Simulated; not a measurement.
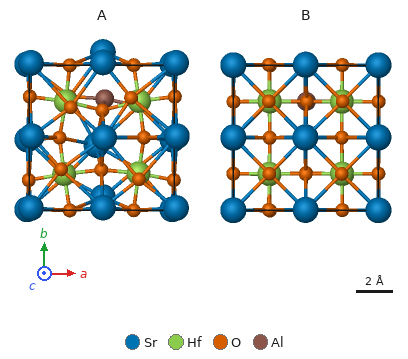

Two geometries of a defect cell of composition Sr₈Hf₈O₂₄Al (cell charge +2), drawn at one scale. One is the start of a relaxation, the other its converged end. The picture is a ball-and-stick view of the cell of the calculation, seen along the c axis.

Computed with DFT, PBEsol, PAW, plane waves. Set-up: plane-wave cutoff 420 eV; k-point mesh 1 × 1 × 1; mesh shifted by (0.25, 0.25, 0.25); collinear spin; atoms relaxed in a fixed cell; force threshold 0.03 eV/Å; at most 80 steps.

**Which one is relaxed?**

Structure A is the relaxed one. After 15 geometry steps the energy has fallen by 10.622 eV per cell of the calculation. Largest force component: 14 eV/Å at the start, 0.025 eV/Å at the end. A Sr atom moves most: 0.74 Å roughly along +b. By element the largest moves are Sr 0.74 Å, O 0.62 Å, Al 0.20 Å, Hf 0.10 Å. The lattice vectors keep their values. Some distances before and after: Sr–Sr 4.129 → 2.969 Å, O–Sr 2.891 → 3.699 Å, O–Sr 2.947 → 3.717 Å, O–Sr 2.890 → 3.620 Å. Bond angles that change, for instance: O–Al–O 179.0° → 137.3°, Hf–O–Hf 179.4° → 145.1°, Hf–O–Hf 178.0° → 145.0°. Cost: 2.6 min on 7 threads of Arm Neoverse-V2, peak memory 2 GiB.

Limits of the set-up: the periodic images lie only 8.2 Å apart, so the values are limited by the cell's size; the cell is charged, on a uniform background, and energies carry no finite-size correction.
